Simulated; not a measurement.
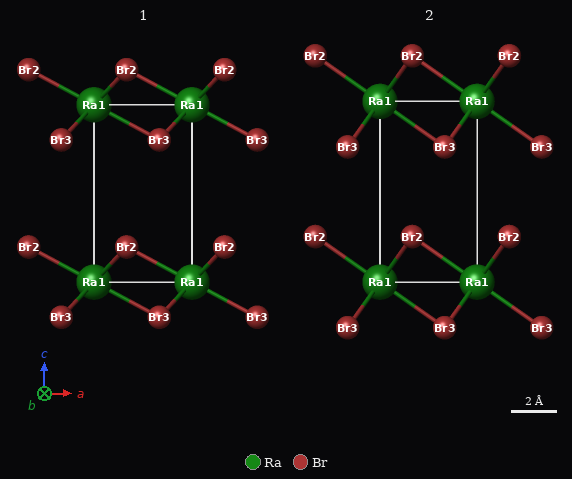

Two geometries of crystalline RaBr$_{2}$ (built on the CdI2 type) (coarse preliminary run), drawn at one scale. One is the start of a relaxation, the other its converged end. A ball-and-stick model of the cell of the calculation, seen along the b axis.

All numbers below come from DFT PBE, scalar-relativistic, plane waves, PAW. Settings: plane-wave cutoff 600 eV; k-point mesh 4 × 4 × 4; occupations gaussian; smearing width 0.05 eV; no spin polarisation; cell relaxed at fixed volume; force threshold 0.04 eV/Å; at most 40 steps.

Question: Which one is relaxed?

Answer: Structure 1 is the relaxed one. After 3 accepted moves (4 points after the start) the energy has fallen by 0.418 eV per cell of the calculation. The largest force component goes from 0.91 to 0.0021 eV/Å. Pressure: −2.16 GPa at the start and 0.12 GPa at the end. At 1 point the geometry stayed and the basis and grid were re-selected for the new cell (energy shift of less than 0.05 meV per cell of the calculation at most each time). The largest moves relative to the cell, 0.43 Å, are those of Br2 and Br3. Br3 goes along +c. Ra stays in place. The drawn cell changes at constant volume: a = b 5.030 → 5.078 Å (+1.0 %), c 8.114 → 7.960 Å (−1.9 %). Among the contacts that change: Ra1–Br2 3.552 → 3.329 Å. Bond angles that change, for instance: Br2–Ra1–Br3 89.8° → 80.6°, Ra1–Br2–Ra1 90.2° → 99.4°, Br2–Ra1–Br2 90.2° → 99.4°. The space group stays P-3m1 (No. 164). The run took of the order of 50 core-seconds on a shared host.
